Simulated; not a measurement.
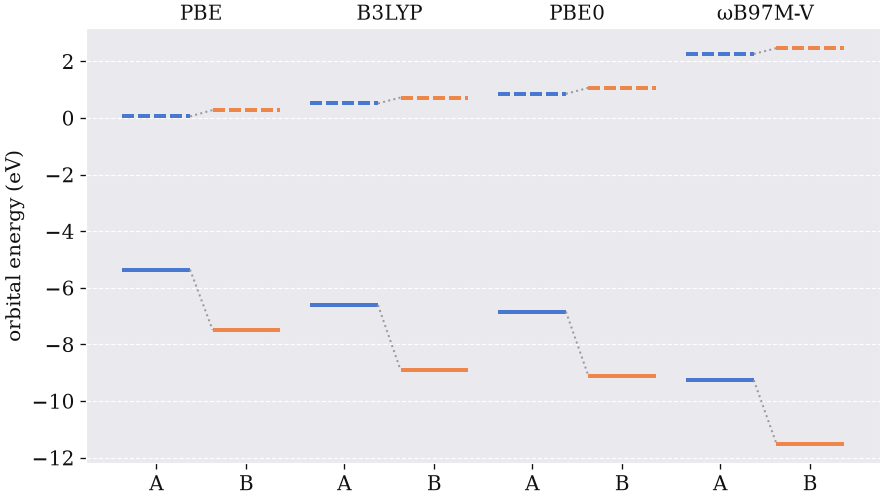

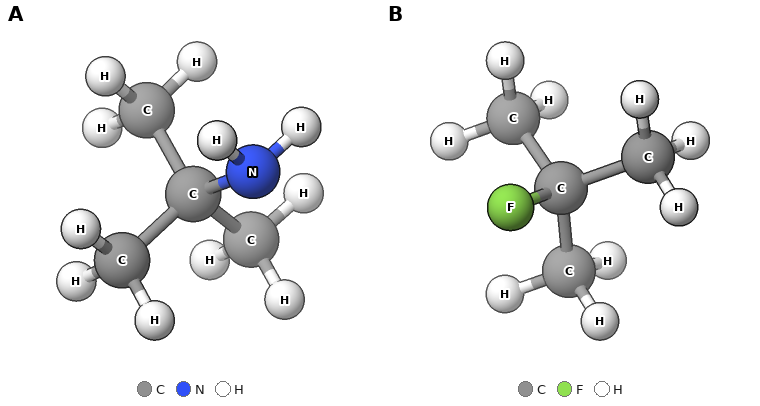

One change: A, C₄H₁₁N (SMILES CC(C)(C)N), becomes B, C₄H₉F (SMILES CC(C)(C)F). NH₂ on C is replaced by F. HOMO (solid) and LUMO (dashed) computed in def2-TZVPP at PBE0-D4/def2-TZVP geometries, both minima by their frequencies, gas phase. Empty levels above zero depend strongly on the basis.

> What does the change do to HOMO and LUMO?

PBE: the HOMO falls by 2.13 eV, the LUMO rises by 0.22 eV, and the separation goes from 5.41 to 7.77 eV. B3LYP: the HOMO falls by 2.29 eV, the LUMO rises by 0.21 eV, and the separation goes from 7.12 to 9.62 eV. PBE0: the HOMO falls by 2.28 eV, the LUMO rises by 0.21 eV, and the separation goes from 7.69 to 10.18 eV. ωB97M-V: the HOMO falls by 2.24 eV, the LUMO rises by 0.20 eV, and the separation goes from 11.53 to 13.97 eV.

> Do the functionals agree on the effect?

They agree on the direction for both levels; the HOMO shift lies between −2.29 and −2.13 eV and the LUMO shift between 0.20 and 0.22 eV, while the separations themselves differ by up to 6.2 eV between functionals.
